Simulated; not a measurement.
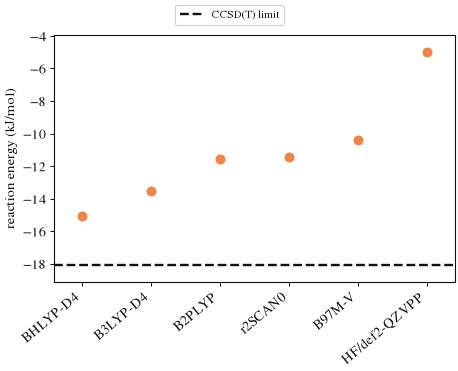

Electronic reaction energy of GaBH₄O (O[BH][GaH2]) + CH₅BTe (CB[TeH]) → CH₆BGaTe (C[B]([GaH2])[TeH]) + BH₃O (BO) (SMILES in brackets) at several levels (functionals in def2-TZVPP unless a basis is named), isolated molecules at PBE0-D4 triple-zeta geometries, minima by their frequencies, no zero-point or thermal terms. The line is frozen-core CCSD(T) at the basis limit (MP2 extrapolated from triple and quadruple zeta, plus CCSD(T) less MP2 in a smaller set). B2PLYP holds a correlation term that converges slowly with the basis, so part of the distance to the limit is basis error. No dispersion term is added to B2PLYP and r2SCAN0. Core potentials past Kr.

> What do zero-point energy and temperature add?

Zero-point change −0.8 kJ/mol; at 298.15 K and 1 bar the CCSD(T) limit plus thermal terms gives an enthalpy of reaction of −17.0 and a free energy of −19.0 kJ/mol (harmonic PBE0-D4 modes, ideal gas).

> Give the values.

```csv
level,kJ/mol,less CCSD(T) limit
BHLYP-D4,−15.0,3.0
B3LYP-D4,−13.5,4.5
B2PLYP,−11.6,6.5
r2SCAN0,−11.4,6.6
B97M-V,−10.4,7.7
HF/def2-QZVPP,−5.0,13.1
CCSD(T) limit,−18.1,0.0
```

Known limits of this run: no scalar relativity up to krypton; outer-core shells are correlated without core-valence functions, which makes the correlated values less sure; spin-orbit coupling is left out, and with Te it can shift these values.
